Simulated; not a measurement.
# How the magnetic order of a free-standing Mn layer melts

A single flat layer of Mn atoms on a square lattice, 3.05 Å apart. Classical Heisenberg spins (768 of them), simulated by Monte Carlo with exchange couplings computed with PBEsol.

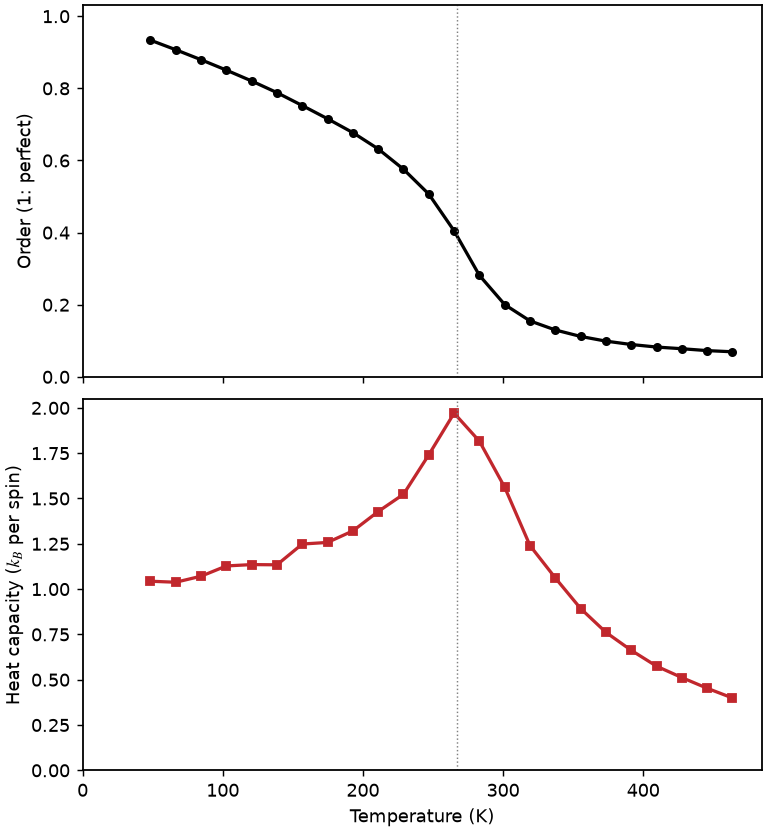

The heat capacity peaks near 267 K, where the antiferromagnetic order breaks down; the grid of temperatures makes this uncertain by some 18 K. Mean-field theory with the same couplings puts the transition at 445 K, about 70 % higher, because it leaves out the fluctuations of neighbouring spins. Couplings and temperature belong to the order that was computed; the real material may order differently. Above the peak a little order remains because the simulated piece of crystal is finite, and the scatter of the points is statistical. Towards low temperature the heat capacity tends to one k_B per spin, not to zero: the spins are classical vectors. An easy axis is included, which keeps the order of thin layers alive above zero temperature.

This is a model lattice, made to study magnetism, not a known crystal.

The run (SCF, exchange couplings and bands, from a saved state, PBEsol, spin-polarised, Mn, 2 atoms, k-mesh 6×12×1, cutoff 420 eV) took 81 s on 4 threads of Arm Neoverse V1, shared host. The earlier runs whose files it reads are not counted.
